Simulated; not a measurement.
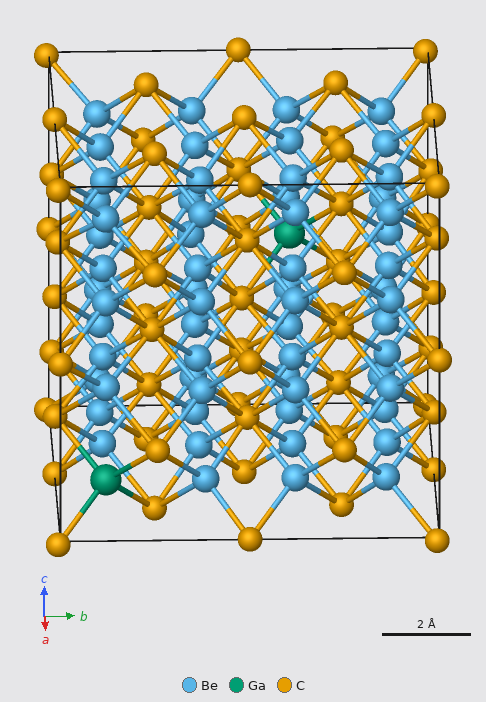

The input geometry (ball-and-stick view of the cell of the calculation, seen at an oblique angle).

Run report: Be₆₂Ga₂C₃₂, single-point calculation (part 1 of 2)

Be₆₂Ga₂C₃₂ (defect cell, 96 atoms in the cell), computed with DFT, r2SCAN, PAW, plane waves.

### Input
```yaml
crystal:
  lattice:
    - [8.621276, 0.000000, 0.000000]
    - [0.000000, 8.621276, 0.000000]
    - [0.000000, 0.000000, 8.621276]
  atoms:
    - { symbol: Be, position: [0.375451, 0.122985, 0.125241] }
    - { symbol: Be, position: [0.375362, 0.123365, 0.625304] }
    - { symbol: Be, position: [0.375360, 0.623034, 0.125322] }
    - { symbol: Be, position: [0.875370, 0.123037, 0.625333] }
    - { symbol: Be, position: [0.875376, 0.623402, 0.125314] }
    - { symbol: Be, position: [0.875405, 0.623012, 0.625312] }
    - { symbol: Be, position: [0.125049, 0.377639, 0.125944] }
    - { symbol: Be, position: [0.121391, 0.373489, 0.625872] }
    - { symbol: Be, position: [0.125090, 0.874044, 0.124067] }
    - { symbol: Be, position: [0.121599, 0.876989, 0.624101] }
    - { symbol: Be, position: [0.621491, 0.376923, 0.124086] }
    - { symbol: Be, position: [0.625079, 0.373981, 0.624086] }
    - { symbol: Be, position: [0.621407, 0.873439, 0.125877] }
    - { symbol: Be, position: [0.625102, 0.877535, 0.625964] }
    - { symbol: Be, position: [0.126247, 0.125183, 0.376174] }
    - { symbol: Be, position: [0.126881, 0.123319, 0.872552] }
    - { symbol: Be, position: [0.123347, 0.625527, 0.373195] }
    - { symbol: Be, position: [0.122599, 0.623402, 0.876699] }
    - { symbol: Be, position: [0.622623, 0.123347, 0.376756] }
    - { symbol: Be, position: [0.623332, 0.125541, 0.873246] }
    - { symbol: Be, position: [0.626817, 0.623353, 0.372474] }
    - { symbol: Be, position: [0.626251, 0.625220, 0.876112] }
    - { symbol: Be, position: [0.136560, 0.124526, 0.126146] }
    - { symbol: Be, position: [0.124380, 0.123885, 0.626118] }
    - { symbol: Be, position: [0.124494, 0.624131, 0.126398] }
    - { symbol: Be, position: [0.112937, 0.622908, 0.627293] }
    - { symbol: Be, position: [0.612972, 0.122719, 0.127426] }
    - { symbol: Be, position: [0.624506, 0.124071, 0.626425] }
    - { symbol: Be, position: [0.624369, 0.623817, 0.126064] }
    - { symbol: Be, position: [0.636474, 0.624329, 0.625975] }
    - { symbol: Be, position: [0.375947, 0.373478, 0.371294] }
    - { symbol: Be, position: [0.374169, 0.374000, 0.875012] }
    - { symbol: Be, position: [0.374176, 0.876998, 0.371504] }
    - { symbol: Be, position: [0.376026, 0.877569, 0.875014] }
    - { symbol: Be, position: [0.876097, 0.377595, 0.374930] }
    - { symbol: Be, position: [0.874191, 0.376949, 0.871403] }
    - { symbol: Be, position: [0.874150, 0.873993, 0.374933] }
    - { symbol: Be, position: [0.875905, 0.873471, 0.871255] }
    - { symbol: Be, position: [0.374912, 0.375269, 0.124898] }
    - { symbol: Be, position: [0.374933, 0.363213, 0.624867] }
    - { symbol: Be, position: [0.374948, 0.875276, 0.124852] }
    - { symbol: Be, position: [0.375293, 0.886900, 0.625224] }
    - { symbol: Be, position: [0.875024, 0.386940, 0.124931] }
    - { symbol: Be, position: [0.874953, 0.375298, 0.624837] }
    - { symbol: Be, position: [0.874990, 0.863283, 0.124774] }
    - { symbol: Be, position: [0.874966, 0.875309, 0.624867] }
    - { symbol: Be, position: [0.376197, 0.123861, 0.374264] }
    - { symbol: Be, position: [0.376501, 0.124100, 0.874395] }
    - { symbol: Be, position: [0.377421, 0.622872, 0.362831] }
    - { symbol: Be, position: [0.376034, 0.624375, 0.886385] }
    - { symbol: Be, position: [0.876068, 0.124378, 0.386400] }
    - { symbol: Be, position: [0.877427, 0.122782, 0.862857] }
    - { symbol: Be, position: [0.876481, 0.624120, 0.374390] }
    - { symbol: Be, position: [0.876189, 0.623872, 0.874287] }
    - { symbol: Be, position: [0.127078, 0.379512, 0.376966] }
    - { symbol: Be, position: [0.121359, 0.373684, 0.876915] }
    - { symbol: Be, position: [0.121428, 0.879525, 0.371321] }
    - { symbol: Be, position: [0.127052, 0.873702, 0.871291] }
    - { symbol: Be, position: [0.627102, 0.373690, 0.371265] }
    - { symbol: Be, position: [0.621437, 0.379557, 0.871336] }
    - { symbol: Be, position: [0.621382, 0.873677, 0.376967] }
    - { symbol: Be, position: [0.627031, 0.879493, 0.876955] }
    - { symbol: Ga, position: [0.375408, 0.623549, 0.625343] }
    - { symbol: Ga, position: [0.875515, 0.123641, 0.125390] }
    - { symbol: C, position: [0.005503, 0.993802, 0.992985] }
    - { symbol: C, position: [0.999251, 0.000274, 0.500069] }
    - { symbol: C, position: [0.999265, 0.500220, 0.000281] }
    - { symbol: C, position: [0.999438, 0.500314, 0.500115] }
    - { symbol: C, position: [0.499426, 0.000325, 0.000112] }
    - { symbol: C, position: [0.499289, 0.000164, 0.500299] }
    - { symbol: C, position: [0.499248, 0.500232, 0.000100] }
    - { symbol: C, position: [0.505585, 0.493809, 0.492975] }
    - { symbol: C, position: [0.250035, 0.249278, 0.000244] }
    - { symbol: C, position: [0.250195, 0.249429, 0.500111] }
    - { symbol: C, position: [0.250273, 0.749309, 0.999924] }
    - { symbol: C, position: [0.243946, 0.756158, 0.493823] }
    - { symbol: C, position: [0.743936, 0.256148, 0.993819] }
    - { symbol: C, position: [0.750327, 0.249281, 0.499950] }
    - { symbol: C, position: [0.750219, 0.749405, 0.000109] }
    - { symbol: C, position: [0.749991, 0.749274, 0.500222] }
    - { symbol: C, position: [0.250207, 0.000284, 0.249114] }
    - { symbol: C, position: [0.250399, 0.000191, 0.749201] }
    - { symbol: C, position: [0.250218, 0.500305, 0.249347] }
    - { symbol: C, position: [0.243062, 0.493805, 0.755436] }
    - { symbol: C, position: [0.743104, 0.993800, 0.255444] }
    - { symbol: C, position: [0.750204, 0.000307, 0.749331] }
    - { symbol: C, position: [0.750363, 0.500207, 0.249155] }
    - { symbol: C, position: [0.750211, 0.500245, 0.749140] }
    - { symbol: C, position: [0.005865, 0.256331, 0.255769] }
    - { symbol: C, position: [0.999325, 0.249201, 0.749101] }
    - { symbol: C, position: [0.999343, 0.749370, 0.249241] }
    - { symbol: C, position: [0.999227, 0.749210, 0.749218] }
    - { symbol: C, position: [0.499252, 0.249182, 0.249163] }
    - { symbol: C, position: [0.499350, 0.249332, 0.749289] }
    - { symbol: C, position: [0.499307, 0.749171, 0.249163] }
    - { symbol: C, position: [0.505818, 0.756330, 0.755729] }
  symmetry: { detect: false }
kpoints:
  mp_grid: { grid: [1, 1, 1], shift: [0.25, 0.25, 0.25] }
hamiltonian:
  xc: r2scan
scf:
  occupations: { method: fermi_dirac, width: 0.01 }
output:
  forces: true
  eigenvalues: true
  populations: true
  eigenstates: { kpoints: [[0.25, 0.25, 0.25]], e_range: [-6.0, 6.0], localisation: true }
```

Run on 8 threads of Intel Xeon, 14 GiB of memory available, shared host.

Command:
```bash
dft run in.yaml --threads 8 --pin off --max-ram 13300MiB --runs-dir r --events-out ev --progress --plain
```

### The program's output
```
Pseudopotentials: kind: paw
Functional definition: r2SCAN
  parameter k0 = 0.174
  parameter k1 = 0.065
  parameter a1 = 4.9479
  exchange = r2scan_x(k0 = k0, k1 = k1, a1 = a1)
  correlation = r2scan_c
Crystal: 96 atoms, lattice volume = 640.788 Å³
Basis set: ecut = 500 eV, 16279 PW (Γ), exchange–correlation on 256×256×256 points (64 copies of the dense FFT grid, shifted against one another)
Bands: 235, of which v1, the nominal top of the filled ones, is band 139 counted from 1 (138 counted from 0)
Symmetry: 1 space group operations
k-points: 1
Non-local potential: Be, projectors of the file, l = 0: 2, l = 1: 2, l = 2: 1
Non-local potential: Ga, projectors of the file, l = 0: 2, l = 1: 2, l = 2: 3, l = 3: 1
Non-local potential: C, projectors of the file, l = 0: 2, l = 1: 2, l = 2: 1
PAW form: soft (Blöchl's): semilocal exchange-correlation on the pseudo side does not see the compensation charge
PAW frozen core: Be, regenerated for the run's functional (the file was generated under x = pbe(κ = 0.804, μ = 0.2195149727645171), c = pbe(β = 0.06672455060314922))
PAW frozen core: Ga, regenerated for the run's functional (the file was generated under x = pbe(κ = 0.804, μ = 0.2195149727645171), c = pbe(β = 0.06672455060314922))
PAW frozen core: C, regenerated for the run's functional (the file was generated under x = pbe(κ = 0.804, μ = 0.2195149727645171), c = pbe(β = 0.06672455060314922))
PAW one-centre angular grid: Be, 302 points (default); XC on 255 of its mesh's 2635 points in the sphere
PAW one-centre angular grid: Ga, 590 points (default); XC on 160 Gauss nodes
PAW one-centre angular grid: C, 302 points (default); XC on 239 of its mesh's 2573 points in the sphere
Initial density: superposition of atomic densities (neutral atoms: chi_scale 0, normalization atom), corrected by the library's trained network
Initial wavefunctions: pseudopotential atomic-orbital guess
Functional: x = r2scan, c = r2scan; τ floored in thin density (d = 2e-4 eV/Å³)
SCF iter   1: F=—  HF=-21434.177194 eV  |F-HF|=—  |Δ(HF+E_count)|=         —  Δρ=8.27e-3  dr2=4.36e-1  dr2_τ=8.10e0  ethr=1.77e-3  ⟨swp⟩=6.0  Hψ=1229  notcnv=0  defer=80
preconditioner: auto → Resta (q_TF=auto, 2.374 Å⁻¹)  ε∞=3.8  [insulator: Δε(μ)=0.204 eV  Ē_g=14.584 eV  σ=0.010 eV  W_gap=1.00  n_scr=146 (ndim 8)  ℏωp=24.5 eV  f_vac=0.000  D(μ)=0.01/eV (n_scr^D=0)  ε∞_Penn≈3.8]
SCF iter   2: F=—  HF=-21437.887545 eV  |F-HF|=—  |Δ(HF+E_count)|=    3.71e0  Δρ=5.64e-3  dr2=1.90e-1  dr2_τ=2.40e-3  ethr=1.57e-4  ⟨swp⟩=3.0  Hψ=422  notcnv=0  defer=89
SCF iter   3: F=—  HF=-21437.912237 eV  |F-HF|=—  |Δ(HF+E_count)|=   2.47e-2  Δρ=2.25e-3  dr2=2.82e-2  dr2_τ=2.54e-3  ethr=6.82e-5  ⟨swp⟩=3.0  Hψ=293  notcnv=0  defer=89
SCF iter   4: F=—  HF=-21437.893230 eV  |F-HF|=—  |Δ(HF+E_count)|=   1.90e-2  Δρ=7.56e-4  dr2=3.80e-3  dr2_τ=2.20e-4  ethr=1.01e-5  ⟨swp⟩=3.0  Hψ=294  notcnv=0  defer=89
SCF iter   5: F=—  HF=-21437.893577 eV  |F-HF|=—  |Δ(HF+E_count)|=   3.46e-4  Δρ=2.17e-4  dr2=3.93e-4  dr2_τ=4.03e-5  ethr=1.37e-6  ⟨swp⟩=2.0  Hψ=292  notcnv=0  defer=89
SCF iter   6: F=—  HF=-21437.893736 eV  |F-HF|=—  |Δ(HF+E_count)|=   1.60e-4  Δρ=1.07e-4  dr2=8.15e-5  dr2_τ=3.77e-6  ethr=1.42e-7  ⟨swp⟩=2.0  Hψ=285  notcnv=0  defer=89
SCF iter   7: F=—  HF=-21437.894237 eV  |F-HF|=—  |Δ(HF+E_count)|=   5.00e-4  Δρ=4.85e-5  dr2=1.43e-5  dr2_τ=3.98e-7  ethr=2.93e-8  ⟨swp⟩=2.0  Hψ=331  notcnv=0  defer=89
SCF iter   8: F=—  HF=-21437.894241 eV  |F-HF|=—  |Δ(HF+E_count)|=   4.82e-6  Δρ=2.09e-5  dr2=2.60e-6  dr2_τ=5.11e-8  ethr=5.16e-9  ⟨swp⟩=3.0  Hψ=275  notcnv=0  defer=89
SCF iter   9: F=—  HF=-21437.894243 eV  |F-HF|=—  |Δ(HF+E_count)|=   1.25e-6  Δρ=4.95e-6  dr2=1.61e-7  dr2_τ=4.78e-9  ethr=9.34e-10  ⟨swp⟩=2.0  Hψ=264  notcnv=0  defer=89
SCF iter  10: F=-21437.894243 eV  HF=-21437.894243 eV  |F-HF|=4.73e-10  |Δ(HF+E_count)|=   6.52e-8  Δρ=4.92e-7  dr2=1.68e-9  dr2_τ=1.77e-10  ethr=3.60e-11  ⟨swp⟩=17.0  Hψ=1683  notcnv=0
SCF 1 converged in 10 iterations: F = -21437.894243 eV  dr2 = 1.68e-9
  greatest PAW one-centre occupation: 0.994 electrons in one spin orbital (limit 2), on the Ga atom at site 63 (counted from 0), in its partial waves of l = 2
```

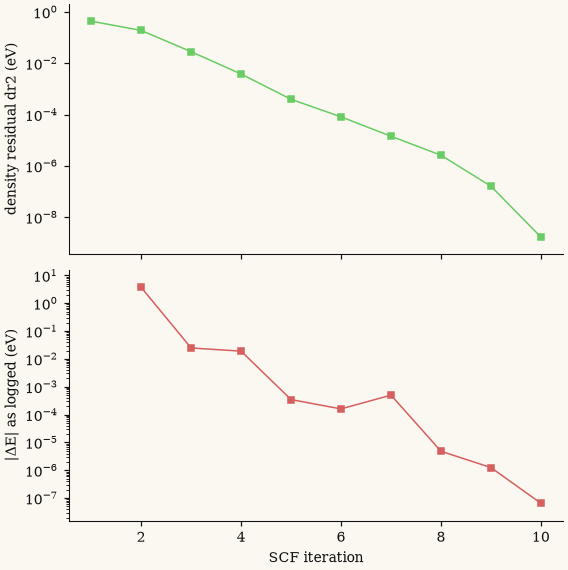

Convergence of the self-consistent field: density residual dr2 and size of the energy change against the SCF iteration. The residual falls at every step.

```
NSCF: frozen V_eff on 1 k-points
SCF converged after 10 iterations
Free energy (F): -21437.894243 eV
Harris-Foulkes:  -21437.894243 eV  (|F-HF|=4.73e-10)
Internal energy: -21437.893743 eV  (E = F + TS)
E sigma→0 (E₀):  -21437.893993 eV
Entropy (-TS):   -0.000500 eV (-0.005 meV/atom)
Fermi energy:    12.600825 eV
--- Per-component energies (eV) ---
  E_band       = 737.439432
  E_kinetic    = 4576.298804
  E_local      = -7593.492277  (includes V_loc(G=0)·N_el)
  E_nonlocal   = 1961.197942
  E_hartree    = 3234.722018
  E_xc         = -2897.276725
  E_vxc        = -3709.600278  (∫ρ·V_xc dr)
  E_paw        = -11011.329731  (= ΣΔE_a)
  E_vpaw       = -1146.678161  (= ΣTr[D̂ρ^β])
  E_aug_tail   = 0.000008  (compensation charges beyond the density's cutoff)
  E_vtau       = 180.268384  (kinetic-family band-sum trace: ∫τ·v_τ [+ j·A + Jᵃ·Aᵃ] dr)
  E_ewald      = -9705.169206
  E_core_change = -2.844576  (= ΣΔE_core)
  E_smearing   = -0.000500  (= −TS)
  E_closure    = 0.000000  (closes the sum)
  Σ components = -21437.894243   (vs F -21437.894243, Δ=0.00e0)
```

Timing: the r2SCAN single point behind this (96 atoms in its input) took 19 s (wall time) on 8 threads of Intel Xeon Platinum 8488C. The machine was shared, and the program was a development build.
